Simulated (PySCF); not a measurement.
# Si$_{3}$NH$_{9}$O: core-level calculation

Si$_{3}$NH$_{9}$O, SMILES O[SiH2]N([SiH3])[SiH3], computed with delta-SCF UKS HF, pcX-2 on the ionised atom, pcseg-1 elsewhere, spin-free X2C (PySCF 2.14.0).

Figures and captions count atoms from 1; the log counts them from 0 in places.

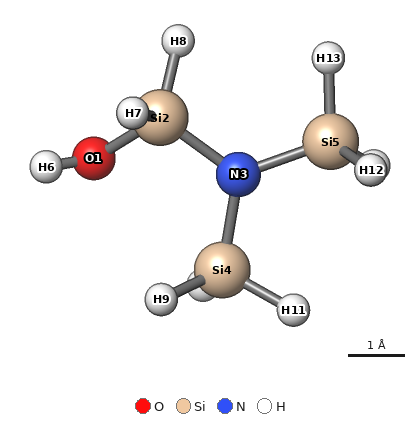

*The structure as given in the input (ball-and-stick view, seen at a tilt; atoms are numbered from 1 in the order of the input).*

Bond lengths as drawn: H–O 0.96 Å, H–Si 1.49 to 1.50 Å, N–Si 1.74 to 1.76 Å and O–Si 1.67 Å.

Input file
```
{"job": {"kind": "xps", "xc": "HF"}, "charge": 0, "multiplicity": 1}
O      1.982786    -0.746940    -1.216051
Si     0.817007    -1.403638    -0.219411
N     -0.302613    -0.106255     0.071953
Si     0.336381     1.534686     0.002685
Si    -2.011695    -0.345329     0.376514
H      2.899989    -0.873457    -0.959673
H      1.491956    -1.892334     1.024910
H      0.100135    -2.536434    -0.868159
H      1.646453     1.620617     0.714764
H      0.502270     2.038367    -1.391201
H     -0.655805     2.406903     0.705261
H     -2.380821     0.019084     1.778655
H     -2.326180    -1.788544     0.155130
H     -2.835801     0.493622    -0.546539
```

The first line tells a small driver script what to run in PySCF; the rest is the geometry in Å.

Hardware: 1 CPU thread, shared host.

Launched with:
```bash
OMP_NUM_THREADS=1 python <driver script> task.json out
```

Output
```
ground state, core basis on atom 0 (O), 158 functions
  cycle   1  E = -1003.04490549  |g| = 5.94e-01
  cycle   2  E = -1003.12182867  |g| = 3.28e-01
  cycle   3  E = -1003.14087706  |g| = 6.81e-02
  cycle   4  E = -1003.14232310  |g| = 9.22e-03
  cycle   5  E = -1003.14236261  |g| = 1.94e-03
  cycle   6  E = -1003.14236452  |g| = 9.17e-04
  cycle   7  E = -1003.14236481  |g| = 2.87e-04
  E(ground) = -1003.14236481 Eh
hole in O 1s of atom 0
  cycle   1  E = -982.56475299  |g| = 2.20e+00
  cycle   2  E = -983.10163114  |g| = 1.13e+00
  cycle   3  E = -983.36553870  |g| = 9.68e-02
[... 52 cycles left out ...]
  cycle   8  E = -935.27016300  |g| = 6.59e-04
  cycle   9  E = -935.27016407  |g| = 3.33e-04
  E(ion) = -935.27016407 Eh   <S^2> = 0.7546   hole on atom = 1.000   binding energy = 1847.916 eV
hole in Si 2p of atom 3
  cycle   1  E = -998.93948370  |g| = 1.20e+00
  cycle   2  E = -999.22658737  |g| = 3.95e-01
  cycle   3  E = -999.25542652  |g| = 3.33e-02
  cycle   4  E = -999.25597342  |g| = 1.50e-02
  cycle   5  E = -999.25613526  |g| = 7.06e-03
  cycle   6  E = -999.25619876  |g| = 3.82e-03
  cycle   7  E = -999.25623281  |g| = 1.52e-03
  cycle   8  E = -999.25623919  |g| = 4.77e-04
  E(ion) = -999.25623919 Eh   <S^2> = 0.7599   hole on atom = 1.002   binding energy = 106.766 eV
  2p3/2 = 106.578 eV   2p1/2 = 107.173 eV
```

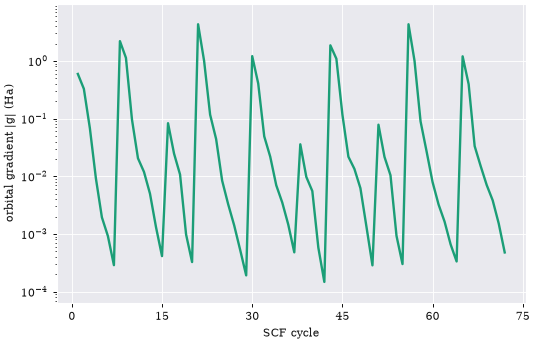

*Convergence of the self-consistent field: orbital gradient |g| against the SCF cycle.*

All cycles printed in the log are drawn one after another.

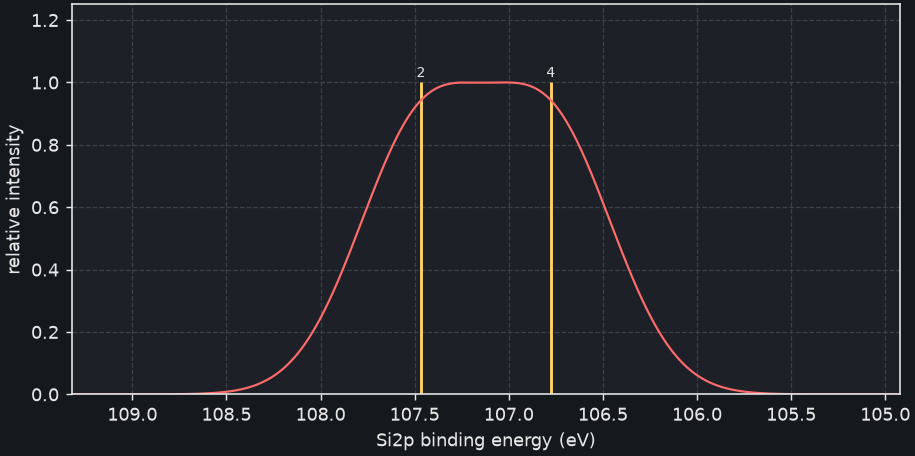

*Si2p binding energies by ΔSCF of the atoms computed, labelled by atom number, with a Gaussian envelope of 0.8 eV full width.*

They run from 106.78 eV (atom 4) to 107.47 eV (atom 2).

Summary

```csv
quantity,value
outcome,converged
wall time,55 s
peak memory,0.69 GiB
```

Hardware used: one thread of Arm Neoverse N1. The machine was shared with other jobs.
